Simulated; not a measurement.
# States layer by layer in 1T-TiO₂ monolayer

The density of states of 1T-TiO₂ monolayer, projected onto the atoms of each layer (PBE-D3(BJ), 18 × 18 k-points in the plane). Symbols along the top name the layers, the dashed line is the valence edge. The brightest or darkest 1 % of values share one colour.

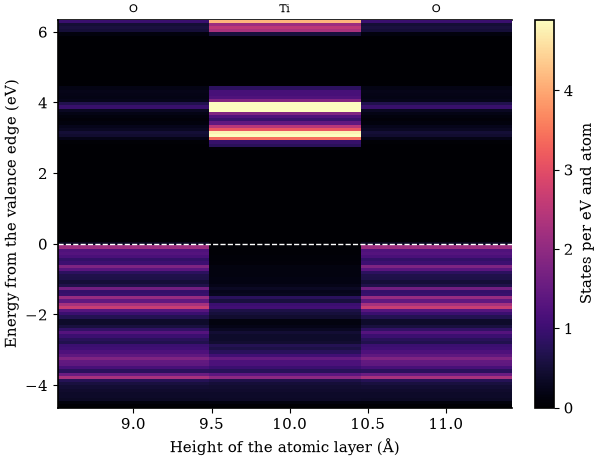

On this mesh of k-points the gap is 2.75 eV, and no layer has states in it. In the top 1 eV of the valence band the O layers at 9.0 and 10.9 Å have the most states per atom (1.10 per eV), in the lowest 1 eV of the conduction band the Ti layer at 10.0 Å (2.21). Whether such a sheet can be made isn't tested here.

Values given without a source come from calculations.

Run time: 8.5 s on 2 threads of Arm Neoverse V2, shared host (SCF, bands and DOS, PBE-D3(BJ), TiO2, 3 atoms, k-mesh 18×18×1, cutoff 420 eV).
